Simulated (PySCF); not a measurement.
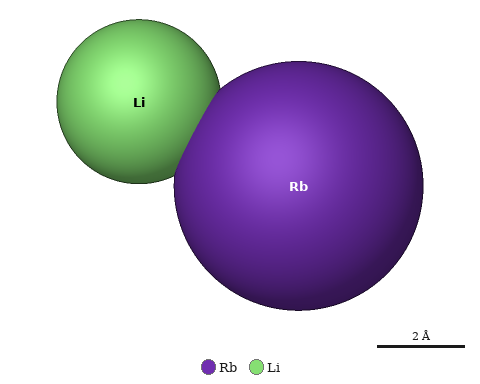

A diatomic species, drawn at its r2SCAN/3-21G (UKS) bond length. State: charge +1, doublet. Singly occupied orbitals: σ↑. Program: PySCF 2.14.0; non-relativistic.

Give the equilibrium distance, the harmonic wavenumber and the dissociation energy to ground-configuration atoms with BHandHLYP/3-21G (UKS); CAM-B3LYP/3-21G (UKS); CCSD/3-21G (UHF); M06/3-21G (UKS); MP2/3-21G (UHF); PBE0/3-21G (UKS); SCS-MP2/3-21G (UHF); r2SCAN/3-21G (UKS).

The species is LiRb(+).

| level | r_e (Å) | ω_e (cm⁻¹) | D_e (eV) |
| --- | --- | --- | --- |
| BHandHLYP/3-21G (UKS) | 4.167 | 117 | 0.40 |
| CAM-B3LYP/3-21G (UKS) | 4.130 | 120 | 0.41 |
| CCSD/3-21G (UHF) | 4.340 | 113 | 0.34 |
| M06/3-21G (UKS) | 4.483 | 90 | 0.35 |
| MP2/3-21G (UHF) | 4.342 | 113 | 0.34 |
| PBE0/3-21G (UKS) | 4.183 | 116 | 0.41 |
| SCS-MP2/3-21G (UHF) | 4.343 | 113 | 0.34 |
| r2SCAN/3-21G (UKS) | 4.185 | 117 | 0.41 |
